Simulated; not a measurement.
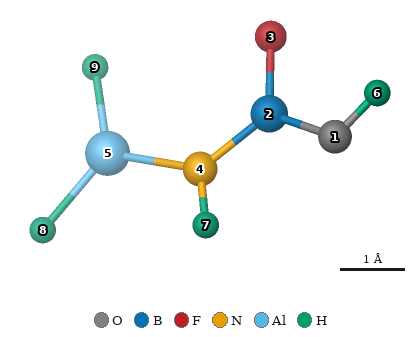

The input geometry (ball-and-stick view, seen at a tilt; atoms are numbered from 1 in the order of the input). Sticks mark near contacts.

# AlBNH4OF: single-point calculation

System: AlBNH4OF.
Method: RKS PBE-d3bjatm/def2-TZVP.

The geometry comes from this level: PBE0-D4/def2-TZVP.

The input:
```yaml
crystal:
  periodic: [false, false, false]
  atoms:
    - {symbol: O, position_ang: [1.544528, 1.102875, -1.280216]}
    - {symbol: B, position_ang: [0.430166, 0.771050, -0.568523]}
    - {symbol: F, position_ang: [-0.569544, 1.668285, -0.477207]}
    - {symbol: N, position_ang: [0.303230, -0.484016, 0.069926]}
    - {symbol: Al, position_ang: [-1.047719, -1.140487, 1.049326]}
    - {symbol: H, position_ang: [1.491508, 1.984059, -1.657102]}
    - {symbol: H, position_ang: [1.111934, -1.075882, -0.065400]}
    - {symbol: H, position_ang: [-0.838126, -2.604089, 1.614106]}
    - {symbol: H, position_ang: [-2.337379, -0.267992, 1.297890]}
basis:
  gaussian: {orbitals: def2-TZVP, final_grid: {core_spheres: 8, valence_spheres: 7, degree: 23}, nuclear_model: gaussian}
hamiltonian: {xc: {name: PBE}, dispersion: d3bjatm}
kpoints: {mp_grid: {grid: [2, 2, 2]}}
output: {forces: true}
```

Hardware: 2 threads of Arm Neoverse V1, 23 GiB of memory available, shared host.

Run as:
```bash
dft run in.yaml --threads 2 --pin off --events-out ev --progress --plain --max-ram 4352MiB
```

What the program printed:
```
Error: invalid value for `basis.gaussian`: such a run doesn't read kpoints; remove what it names
```

What the run reported:

- outcome: refused by the program

A setting was made wrong on purpose: key. The program refused the input: “invalid value for `basis.gaussian`: such a run doesn't read kpoints; remove what it names”

Timing: the run behind this (9 atoms in its input) lasted 0.05 s of wall time on 2 threads of Arm Neoverse V1. The machine was shared, so the time is rough. The program was a development build.
